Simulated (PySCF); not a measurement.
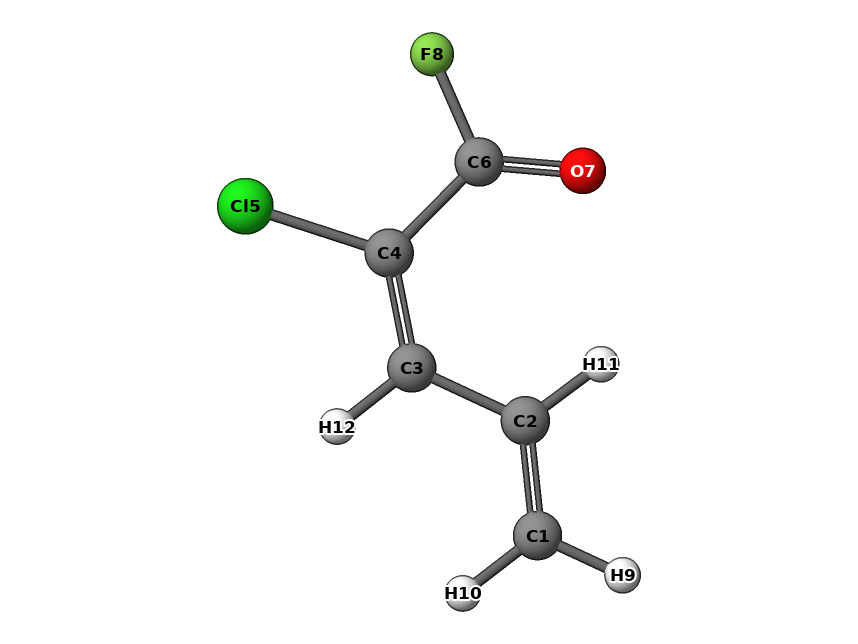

The questions are on isotropic NMR shieldings of the H atoms. Computed geometry: GFN2-xTB optimisation. No frequency run is at hand to confirm it as a minimum. Level of theory: GIAO PBE0/pcSseg-1 NMR shielding, non-relativistic, gas phase (PySCF 2.14.0).

List the isotropic NMR shieldings of the H atoms.

```json
{"atom": "H9", "σ (ppm)": "25.51"}
{"atom": "H10", "σ (ppm)": "25.65"}
{"atom": "H11", "σ (ppm)": "23.40"}
{"atom": "H12", "σ (ppm)": "24.41"}
```

Cost: the PBE0/pcSseg-1 NMR shielding run behind this (12 atoms in its input) took 75 s on one thread (processor not recorded).
